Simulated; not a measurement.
# The Ti2COF MXene monolayer under a gate

Aim: charge, voltage and capacitance of the Ti2COF MXene monolayer in a field-effect set-up.

Program: an electronic-structure code. Level of theory: plane-wave DFT, PBE-D3(BJ), built-in PAW. Results are calculated unless marked as measured.

## 1. Starting point

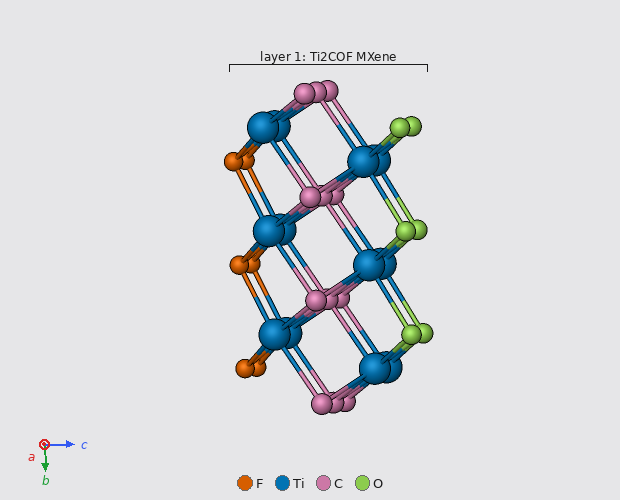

Start, viewed from the side, with the c axis across the page; fluorine orange, titanium blue, carbon pink, oxygen green. 2×3×1 cells are drawn. Some periodic images of atoms are drawn too.

The cell holds 5 atoms: 1 F, 2 Ti, 1 C and 1 O. Cell: a = 3.100 Å, b = 3.100 Å, c = 39.959 Å, α = 90.0°, β = 90.0°, γ = 120.0°. Vacuum lies along c.

## 2. Relaxation

The starting cell is a guess, so the in-plane lattice and the atoms are relaxed first, with the slab cut off from its images along the normal.

input.yaml reads:

```yaml
crystal:
  lattice:
    - [3.10024, 0.0, 0.0]
    - [-1.55012, 2.6848865978, 0.0]
    - [0.0, 0.0, 39.9592805664]
  atoms:
    - { symbol: F, position: [0.3333333333, 0.6666666667, 0.4442021915] }
    - { symbol: Ti, position: [0.6666666667, 0.3333333333, 0.4670874471], spin: 1.0 }
    - { symbol: C, position: [0.0, 0.0, 0.4977004133] }
    - { symbol: Ti, position: [0.3333333333, 0.6666666667, 0.5283133795], spin: 1.0 }
    - { symbol: O, position: [0.6666666667, 0.3333333333, 0.5557978085] }
  periodic: [true, true, false]
magnetization:
  spin_polarized: true
kpoints:
  mp_grid: { grid: [12, 12, 1] }
hamiltonian:
  xc: pbe
  dispersion: d3bj
scf:
  occupations: { method: fermi_dirac, width: 0.05 }
  convergence: { dr2_threshold: 1.0e-09 }
relax:
  f_tol: 0.004
  max_steps: 90
  cell: {}
output:
  write_potential: true
  write_density: true
  volumetric_format: npy
```

Run with:

```console
dft run input.yaml --threads 4 --pin off --max-ram 12288MiB --backend cpu --events-out ev --progress --plain --runs-dir out
```

Numbers of over 12 decimals in the logs are rounded to 6 here.

Output:

```text
Warning: relax.cell: scf.convergence.dr2_threshold = 1e-9 eV is looser than the 2.39153441289e-10 eV advised for a relaxation that steers and ends on the stress (1e-10 eV for each atom of the cell: 5, times the square of relax.cell.stress_2d_tol = 0.05 N/m over 14.5 Å (the atoms' height at the walk's start and 5 Å past either face), 3.458e-2 GPa, over a crystal's default 0.05). What an SCF threshold leaves in a stress goes as its square root, and in the free energy as the threshold itself, and one threshold admits the most on a small cell: [figures from the program's tests cut] Set scf.convergence.dr2_threshold to 2.39153441289e-10 eV or tighter. [rest of the remark cut]
Engine: dft, aarch64-unknown-linux-gnu
Pseudopotentials: kind: paw
Pseudopotential: F, paw, valence charge 7, recommended cutoff 420 eV (normal), F.paw
Pseudopotential: Ti, paw, valence charge 12, recommended cutoff 420 eV (normal), Ti.paw
Pseudopotential: C, paw, valence charge 4, recommended cutoff 420 eV (normal), C.paw
Pseudopotential: O, paw, valence charge 6, recommended cutoff 420 eV (normal), O.paw
Functional definition: PBE
  parameter kappa = 0.804
  parameter beta = 0.066725
  exchange = pbe_x(kappa = kappa, mu = beta*pi^2/3)
  correlation = pbe_c(beta = beta)
Crystal: 5 atoms, lattice volume = 332.613 Å³
Basis set: ecut = 420 eV, 6445 PW (Γ), exchange–correlation on 48×48×540 points (8 copies of the dense FFT grid, shifted against one another)
Bands: 27, of which v1, the nominal top of the filled ones, is band 21 counted from 1 (20 counted from 0)
Symmetry: 6 space group operations
Space group: P3m1 (ITA 156), of the structure as read, at distance tolerance 6.9e-5 Å
Magnetic group: BNS 156.49 (UNI 1279), of the structure as read, at distance tolerance 6.9e-5 Å
k-points: 19 of 144 (time reversal used)
Non-local potential: F, projectors of the file, l = 0: 2, l = 1: 2, l = 2: 1
Non-local potential: Ti, projectors of the file, l = 0: 3, l = 1: 2, l = 2: 3, l = 3: 1
Non-local potential: C, projectors of the file, l = 0: 2, l = 1: 2, l = 2: 1
Non-local potential: O, projectors of the file, l = 0: 2, l = 1: 2, l = 2: 1
PAW form: soft (Blöchl's): semilocal exchange-correlation on the pseudo side does not see the compensation charge
PAW one-centre angular grid: F, 110 points (default); XC on 64 Gauss nodes
PAW one-centre angular grid: Ti, 590 points (default); XC on 64 Gauss nodes
PAW one-centre angular grid: C, 110 points (default); XC on 64 Gauss nodes
PAW one-centre angular grid: O, 110 points (default); XC on 64 Gauss nodes
Initial density: superposition of atomic densities (neutral atoms: chi_scale 0, normalization atom)
Starting moments: Σ|m| = 2 μB on 2 of 5 sites
Initial wavefunctions: pseudopotential atomic-orbital guess
Functional: x = pbe(κ = 0.804, μ = 0.219515), c = pbe(β = 0.066725)
SCF iter   1: F=—  HF=-6638.091016 eV  |F-HF|=—  |Δ(HF+E_count)|=         —  Δρ=4.35e-2 (↑4.35e-2 ↓3.36e-2)  dr2=3.36e1  dr2_m=4.34e-1  M=0.738 μB ∫|m|=0.880 μB  β_m=0.30  ethr=3.10e-3  ⟨swp⟩=14.3  Hψ=7145  notcnv=0
Mixer restart at iter 1: flushing history
preconditioner: auto → LDOS  [metal: Δε(μ)=0.027 eV  Ē_g=9.909 eV  σ=0.050 eV  W_gap=0.14  n_scr=24 (ndim 8)  ℏωp=9.8 eV  f_vac=0.801  D(μ)=1.58/eV (n_scr^D=10)]
spin=Collinear: LDOS preconditioning applied to the charge; magnetization (m = ρ↑ − ρ↓) channel mixes plain (no charge-response kernel on spin).
SCF iter   2: F=—  HF=-6632.382268 eV  |F-HF|=—  |Δ(HF+E_count)|=    5.71e0  Δρ=1.98e-2 (↑1.98e-2 ↓1.39e-2)  dr2=7.66e0  dr2_m=1.92e-1  M=0.710 μB ∫|m|=0.879 μB  β_m=0.39  ethr=3.10e-3  ⟨swp⟩=5.1  Hψ=3316  notcnv=0  defer=37
SCF iter   3: F=—  HF=-6631.203519 eV  |F-HF|=—  |Δ(HF+E_count)|=    1.18e0  Δρ=6.86e-3 (↑6.58e-3 ↓6.86e-3)  dr2=3.30e-1  dr2_m=5.68e-2  M=0.626 μB ∫|m|=0.770 μB  β_m=0.52  ethr=3.10e-3  ⟨swp⟩=4.5  Hψ=2609  notcnv=0  defer=30
SCF iter   4: F=—  HF=-6631.366308 eV  |F-HF|=—  |Δ(HF+E_count)|=   1.63e-1  Δρ=3.59e-3 (↑3.59e-3 ↓2.16e-3)  dr2=5.13e-2  dr2_m=1.73e-2  M=0.519 μB ∫|m|=0.618 μB  β_m=0.66  ethr=8.06e-4  ⟨swp⟩=5.1  Hψ=2323  notcnv=0  defer=26
SCF iter   5: F=—  HF=-6631.413824 eV  |F-HF|=—  |Δ(HF+E_count)|=         —  Δρ=2.92e-3 (↑1.51e-3 ↓2.92e-3)  dr2=4.04e-2  dr2_m=1.28e-2  M=0.291 μB ∫|m|=0.354 μB  β_m=0.66  ethr=1.25e-4  ⟨swp⟩=4.4  Hψ=2557  notcnv=0  defer=27
SCF iter   6: F=—  HF=-6631.411015 eV  |F-HF|=—  |Δ(HF+E_count)|=   2.81e-3  Δρ=1.48e-3 (↑1.03e-3 ↓1.48e-3)  dr2=4.72e-3  dr2_m=4.49e-3  M=0.228 μB ∫|m|=0.270 μB  β_m=0.83  ethr=9.84e-5  ⟨swp⟩=3.1  Hψ=1534  notcnv=0  defer=25
SCF iter   7: F=—  HF=-6631.411913 eV  |F-HF|=—  |Δ(HF+E_count)|=   8.98e-4  Δρ=5.39e-4 (↑5.39e-4 ↓4.74e-4)  dr2=1.06e-3  dr2_m=6.24e-4  M=0.140 μB ∫|m|=0.158 μB  β_m=0.92  ethr=1.15e-5  ⟨swp⟩=3.9  Hψ=2549  notcnv=0  defer=27
SCF iter   8: F=—  HF=-6631.412276 eV  |F-HF|=—  |Δ(HF+E_count)|=   3.63e-4  Δρ=2.89e-4 (↑2.89e-4 ↓2.81e-4)  dr2=1.41e-4  dr2_m=2.13e-4  M=0.087 μB ∫|m|=0.096 μB  β_m=0.95  ethr=2.60e-6  ⟨swp⟩=3.2  Hψ=2464  notcnv=0  defer=23
SCF iter   9: F=—  HF=-6631.412366 eV  |F-HF|=—  |Δ(HF+E_count)|=   9.00e-5  Δρ=1.95e-4 (↑1.47e-4 ↓1.95e-4)  dr2=1.49e-4  dr2_m=6.16e-5  M=0.045 μB ∫|m|=0.049 μB  β_m=0.93  ethr=3.43e-7  ⟨swp⟩=3.7  Hψ=2410  notcnv=0  defer=19
SCF iter  10: F=—  HF=-6631.412384 eV  |F-HF|=—  |Δ(HF+E_count)|=   1.78e-5  Δρ=6.49e-5 (↑6.49e-5 ↓5.39e-5)  dr2=1.09e-5  dr2_m=8.02e-6  M=0.010 μB ∫|m|=0.011 μB  β_m=0.96  ethr=3.43e-7  ⟨swp⟩=3.2  Hψ=2159  notcnv=0  defer=19
SCF iter  11: F=—  HF=-6631.412387 eV  |F-HF|=—  |Δ(HF+E_count)|=   3.40e-6  Δρ=2.40e-5 (↑1.81e-5 ↓2.40e-5)  dr2=2.21e-6  dr2_m=7.97e-7  M=-0.004 μB ∫|m|=0.005 μB  β_m=0.97  ethr=2.65e-8  ⟨swp⟩=3.8  Hψ=2511  notcnv=0  defer=17
SCF iter  12: F=—  HF=-6631.412388 eV  |F-HF|=—  |Δ(HF+E_count)|=   6.61e-7  Δρ=1.32e-5 (↑1.32e-5 ↓1.04e-5)  dr2=2.07e-7  dr2_m=3.67e-7  M=-0.004 μB ∫|m|=0.004 μB  β_m=0.91  ethr=5.39e-9  ⟨swp⟩=3.1  Hψ=2155  notcnv=0  defer=15
SCF iter  13: F=—  HF=-6631.412388 eV  |F-HF|=—  |Δ(HF+E_count)|=   4.20e-7  Δρ=6.60e-6 (↑4.51e-6 ↓6.60e-6)  dr2=3.75e-8  dr2_m=8.86e-8  M=-0.002 μB ∫|m|=0.002 μB  β_m=0.89  ethr=5.04e-10  ⟨swp⟩=3.4  Hψ=2368  notcnv=0  defer=14
SCF iter  14: F=—  HF=-6631.412388 eV  |F-HF|=—  |Δ(HF+E_count)|=   1.10e-7  Δρ=1.55e-6 (↑1.52e-6 ↓1.55e-6)  dr2=6.96e-9  dr2_m=6.19e-9  M=-0.000 μB ∫|m|=0.000 μB  β_m=0.94  ethr=9.14e-11  ⟨swp⟩=3.8  Hψ=2413  notcnv=0  defer=14
[...]
relax step   7: F+E_penalty+E_count = -6632.43604344 eV  Δ(F+E_penalty+E_count) = +5.016e-5 eV  max|allowed force component| = 1.285e-2 eV/Å  Δτ_max = 0.0007 Å  P = +0.005 N/m  Ω = 313.280 Å³  energy of the carried Pulay correction = +1.082e-2 eV  fix = [c, alpha, beta]  (7 SCF iters, rejected (line search))
relax step   8: F+E_penalty+E_count = -6632.43606488 eV  Δ(F+E_penalty+E_count) = +2.872e-5 eV  max|allowed force component| = 2.618e-4 eV/Å  Δτ_max = 0.0003 Å  P = +0.007 N/m  Ω = 313.252 Å³  energy of the carried Pulay correction = +1.083e-2 eV  fix = [c, alpha, beta]  reactions: c +0.000 N/m  (6 SCF iters, accepted)
relax step   9: F+E_penalty+E_count = -6632.42839730 eV  Δ(F+E_penalty+E_count) = +7.668e-3 eV  max|allowed force component| = 1.074e-3 eV/Å  Δτ_max = 0.0000 Å  P = -0.199 N/m  Ω = 313.252 Å³  fix = [c, alpha, beta]  reactions: c -0.000 N/m  stress off target by 1.99e-1 N/m on what of the cell is left free  SCF on the basis re-selected at this cell (its energy is not comparable with the rows above)  (6 SCF iters)
relax step  10: F+E_penalty+E_count = -6632.42869160 eV  Δ(F+E_penalty+E_count) = -2.943e-4 eV  max|allowed force component| = 2.047e-3 eV/Å  Δτ_max = 0.0011 Å  P = -0.002 N/m  Ω = 312.855 Å³  energy of the carried Pulay correction = +2.336e-4 eV  fix = [c, alpha, beta]  reactions: c -0.000 N/m  (7 SCF iters, accepted)
iter 1 solved again at ethr=9.67e-8 eV; its pass at ethr=3.10e-3 eV (dr2=3.96e-5 eV) is discarded
SCF iter   1: F=—  HF=-6632.428471 eV  |F-HF|=—  |Δ(HF+E_count)|=         —  Δρ=1.99e-6 (↑1.99e-6 ↓1.95e-6)  dr2=8.92e-9  dr2_m=5.23e-11  M=0.000 μB ∫|m|=0.000 μB  β_m=0.65  ethr=9.67e-8  ⟨swp⟩=7.1  Hψ=12326  notcnv=0
eigensolver tolerance schedule: the retry pair's looser diagonalisation over-reported the residual by 4441.88 of it (diagonalisation noise at 0.16 of the residual, at the tolerance the schedule requests for it); recorded, not acted on — ethr = c·dr2/N_el stays at c = 1.0e-1
preconditioner: auto → LDOS  [metal: Δε(μ)=0.024 eV  Ē_g=8.370 eV  σ=0.050 eV  W_gap=0.12  n_scr=20 (ndim 8)  ℏωp=10.1 eV  f_vac=0.812  D(μ)=2.89/eV (n_scr^D=16)]
spin=Collinear: LDOS preconditioning applied to the charge; magnetization (m = ρ↑ − ρ↓) channel mixes plain (no charge-response kernel on spin).
SCF iter   2: F=—  HF=-6632.428507 eV  |F-HF|=—  |Δ(HF+E_count)|=   3.66e-5  Δρ=6.95e-7 (↑6.94e-7 ↓6.95e-7)  dr2=2.25e-9  dr2_m=2.36e-11  M=0.000 μB ∫|m|=0.000 μB  β_m=0.49  ethr=2.18e-11  ⟨swp⟩=5.5  Hψ=3599  notcnv=0
SCF iter   3: F=—  HF=-6632.428507 eV  |F-HF|=—  |Δ(HF+E_count)|=   2.24e-9  Δρ=3.47e-7 (↑3.47e-7 ↓3.47e-7)  dr2=3.97e-10  dr2_m=1.52e-11  M=0.000 μB ∫|m|=0.000 μB  β_m=0.65  ethr=5.49e-12  ⟨swp⟩=3.1  Hψ=1814  notcnv=0
SCF iter   4: F=-6632.428507 eV  HF=-6632.428507 eV  |F-HF|=3.34e-10  |Δ(HF+E_count)|=  9.73e-10  Δρ=5.57e-8 (↑5.57e-8 ↓4.47e-8)  dr2=1.90e-11  dr2_m=1.83e-12  M=0.000 μB ∫|m|=0.000 μB  ethr=1.00e-12  ⟨swp⟩=12.1  Hψ=7964  notcnv=0
the starting moments were not kept: the SCF closed with an absolute magnetisation of 6.3e-6 μB, where they sum to 2 μB in size (2 sites). That is at most 0.1 of that sum. Measured as dr2_m measures the in/out step, that magnetisation stands 9.9e-12 eV from none, at or under the dr2_threshold of 1.0e-9 eV: it is no larger than a step whose dr2_m would equal this threshold.
SCF 11 converged in 4 iterations: F = -6632.428507 eV  dr2 = 1.90e-11
relax step  11: F+E_penalty+E_count = -6632.42850745 eV  Δ(F+E_penalty+E_count) = +1.841e-4 eV  max|allowed force component| = 2.040e-3 eV/Å  Δτ_max = 0.0000 Å  P = -0.006 N/m  Ω = 312.855 Å³  fix = [c, alpha, beta]  reactions: c -0.000 N/m  stress off target by 6.42e-3 N/m on what of the cell is left free  SCF on the basis re-selected at this cell (its energy is not comparable with the rows above)  (4 SCF iters)
basis re-selected at this cell: Δ(F+E_penalty+E_count) = +1.841e-4 eV, ΔP = -0.004 N/m vs the last step (what re-selecting the basis moved, of the pressure what is left beyond the Pulay correction that the steps carried, after the strain that the cell walked since its last selection, with what the two solves' SCF thresholds leave and, on support functions, any second-order correction that the steps lacked; it is no m [...]
WARN: The output density's exchange-correlation potential varies sharply where the density is thin. Do not read a vacuum level from v_tot or v_xc, or from such a field of the output density. On a cell that repeats whose density bears no net charge and no dipole along the vacuum's axis use v_es (v_loc + v_h of the components); under efield.dipole_correction with no amplitude use v_es + v_field, which holds any externa [...]
SCF converged after 4 iterations
Magnetization: 0.0000 μB (20.5000 up, 20.5000 down)
Absolute magnetization: 0.0000 μB (∫|ρ↑−ρ↓|, with the PAW one-centre terms)
Spin contamination: 0.0000 ħ² per cell (⟨S²⟩ above its minimum at these occupations)
Per-site moments (μB) at R_I (Å): [(1.2690428098590206e-7, 0.884504), (2.8189723096483722e-6, 0.856636), (-4.4888058510107034e-7, 0.856636), (6.875611182745847e-7, 0.813882), (2.983731757414202e-7, 0.813882)]
Free energy (F): -6632.428507 eV
Harris-Foulkes:  -6632.428507 eV  (|F-HF|=3.34e-10)
Internal energy: -6632.406228 eV  (E = F + TS)
E sigma→0 (E₀):  -6632.417368 eV
Entropy (-TS):   -0.022279 eV (-4.456 meV/atom)
Fermi energy:    -5.321600 eV
--- Per-component energies (eV) ---
  E_band       = -1056.586764
  E_kinetic    = 1018.797546
  E_local      = -158978.213475  (includes V_loc(G=0)·N_el)
  E_nonlocal   = 159.141598
  E_hartree    = 78846.828905
  E_xc         = -399.714360
  E_vxc        = -504.115115  (∫ρ·V_xc dr)
  E_paw        = -2550.199491  (= ΣΔE_a)
  E_vpaw       = -445.860253  (= ΣTr[D̂ρ^β])
  E_aug_tail   = 0.004771  (compensation charges beyond the density's cutoff)
  E_ewald      = 75272.090640
  E_disp       = -1.142363  (pairwise vdW)
  E_smearing   = -0.022279  (= −TS)
  E_closure    = -0.000000  (closes the sum)
  Σ components = -6632.428507   (vs F -6632.428507, Δ=0.00e0)
--- Forces (eV/Å), atoms counted from 1 ---
  atom   1  F      0.00000000    -0.00000000     0.00197646
  atom   2  Ti     0.00000000     0.00000000    -0.00039601
  atom   3  C      0.00000000    -0.00000000    -0.00204040
  atom   4  Ti     0.00000000     0.00000000    -0.00020763
  atom   5  O      0.00000000     0.00000000     0.00066793
  max |Σ_I F_I| component: 3.61e-7 eV/Å
--- 2D stress c σ (N/m, compression-positive) ---
       -0.006421       0.000000      -0.000000
        0.000000      -0.006421      -0.000000
       -0.000000      -0.000000      -0.000000
  P = ½ c Tr σ = -0.0064 N/m
--- Band table (eV; the first three rows and the last of 38) ---
  k-point 0 ↑: bands = [... 17 lower, -8.0806, -7.0824, -7.0824, -4.9725, -4.9725, -4.3603, -3.8804, -3.8804, ... 2 higher]
  k-point 1 ↑: bands = [... 17 lower, -8.0666, -7.3099, -7.1840, -5.0673, -4.8892, -4.3707, -3.8674, -3.8183, ... 2 higher]
  k-point 2 ↑: bands = [... 17 lower, -8.3519, -7.6342, -7.4046, -5.2892, -4.6553, -4.4003, -3.7820, -3.6732, ... 2 higher]
  k-point 18 ↓: bands = [... 17 lower, -9.0604, -8.8555, -8.3652, -4.6633, -4.0996, -3.9435, -3.5872, -3.1730, ... 2 higher]
  the weakly bound empty levels are not read free of the cell's end (no_gap_told)
--- Relaxed structure (9 steps of the walk, 8 accepted, 2 SCFs on fresh bases) ---
  F+E_penalty+E_count = -6632.42850745 eV   max|allowed force component| = 2.040e-3 eV/Å   (the final SCF, on the basis selected at the relaxed cell)
  cell:  # Å, volume = 312.8548 Å³
    - [3.006750, 0, 0]
    - [-1.503375, 2.603922, 0]
    - [0, 0, 39.9592805664]
  atoms:
    - { symbol: F, position: [0.333333, 0.666667, 0.438274] }
    - { symbol: Ti, position: [0.666667, 0.333333, 0.469774] }
    - { symbol: C, position: [5.696393717927052e-19, 0, 0.498298] }
    - { symbol: Ti, position: [0.333333, 0.666667, 0.531644] }
    - { symbol: O, position: [0.666667, 0.333333, 0.555112] }
```

The job ended after 2.3 min (4 threads of Arm Neoverse V1, shared host; peak memory 0.82 GiB; 9 min of CPU time).

Relaxation path:

| step | energy less that of the first step (eV) | largest force component (eV/Å) | volume (Å³) |
| --- | --- | --- | --- |
| 1 | 0.0000 | 4.3370 | 332.61 |
| 2 | -0.9465 | 1.6141 | 316.85 |
| 3 | -1.0017 | 0.7609 | 311.67 |
| 4 | -1.0224 | 0.1583 | 311.88 |
| 5 | -1.0238 | 0.0221 | 312.96 |
| 6 | -1.0237 | 0.0074 | 313.20 |
| 7 | -1.0237 | 0.0128 | 313.28 |
| 8 | -1.0237 | 0.0003 | 313.25 |
| 9* | -1.0160 | 0.0011 | 313.25 |
| 10 | -1.0163 | 0.0020 | 312.85 |
| 11* | -1.0161 | 0.0020 | 312.85 |

Relaxation steps marked * repeat the geometry before them on a plane-wave basis chosen anew for their cell, so energy and pressure can jump there. Relaxation step 7 was tried and not accepted.

Forces are held to the 6 operations that the run works with; a distortion that breaks them can't arise in this run.

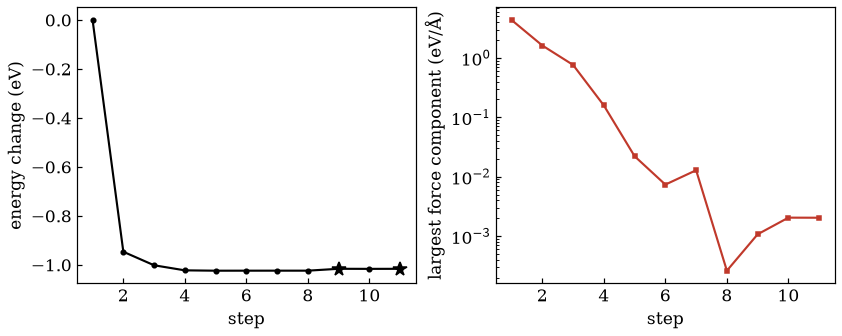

Energy and largest force along the relaxation. Stars mark steps on a basis chosen anew.

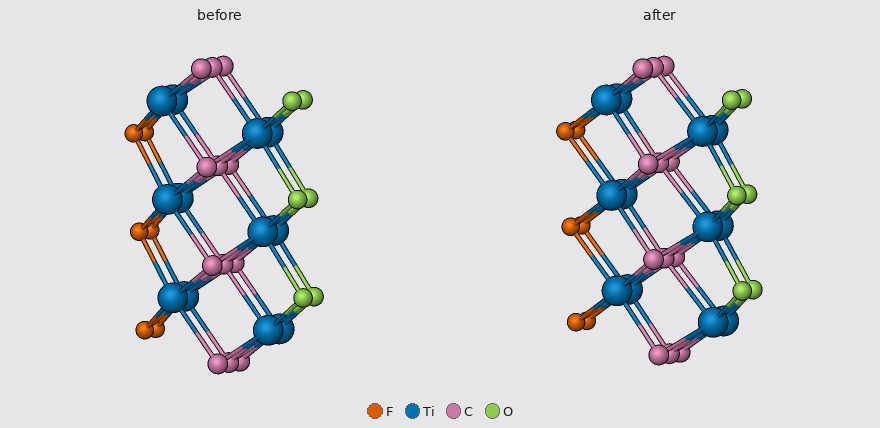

The structure before and after the relaxation, drawn at the same scale.

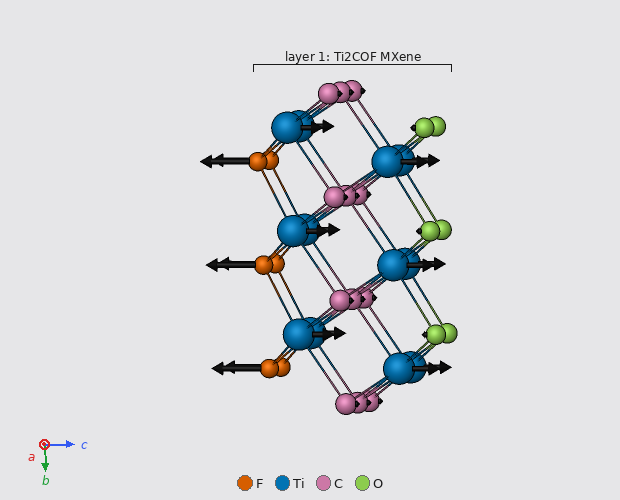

Displacements in the relaxation, exaggerated, measured against the changing cell; the longest in the cell stands for 0.24 Å. 2×3×1 cells are drawn. Some periodic images of atoms are drawn too.

| cell as run | before | after | change |
| --- | --- | --- | --- |
| a (Å) | 3.100 | 3.007 | -3.0 % |
| b (Å) | 3.100 | 3.007 | -3.0 % |

The atoms that moved most (Å, along periodic axes as changes of fractional coordinates times the final cell, across vacuum about the mean position):

| atom | dx | dy | dz | length |
| --- | --- | --- | --- | --- |
| F1 | 0.000 | 0.000 | -0.237 | 0.237 |
| Ti4 | 0.000 | 0.000 | 0.133 | 0.133 |
| Ti2 | 0.000 | 0.000 | 0.107 | 0.107 |
| O5 | 0.000 | 0.000 | -0.027 | 0.027 |
| C3 | 0.000 | 0.000 | 0.024 | 0.024 |

Final coordinates:

```xyz
5
Lattice="3.0067 0.0000 0.0000 -1.5034 2.6039 0.0000 0.0000 0.0000 39.9593" Properties=species:S:1:pos:R:3
F     0.0000    1.7359   17.5131
Ti    1.5034    0.8680   18.7718
C     0.0000    0.0000   19.9116
Ti    0.0000    1.7359   21.2441
O     1.5034    0.8680   22.1819
```

Numbers from this step:

```
energy at zero smearing : -6632.4174 eV
```

The lattice constant a goes from 3.100 to 3.007 Å.

[end of part 1 of 4]

[Logs are printed without paths, hosts, clocks, repeated set-up lines and the standing remarks that a program may print on its own settings, such as how far it seeks lower states.]

[Hosts, paths, dates, database ids (printed as entryN), source tags and the programs' standing remarks are cut or masked in the printed files.]

[Maps of the electrostatic potential energy from the program leave out the sawtooth potential of an applied field or a dipole correction, so their vacuum need not be flat; planar profiles and work functions include it.]
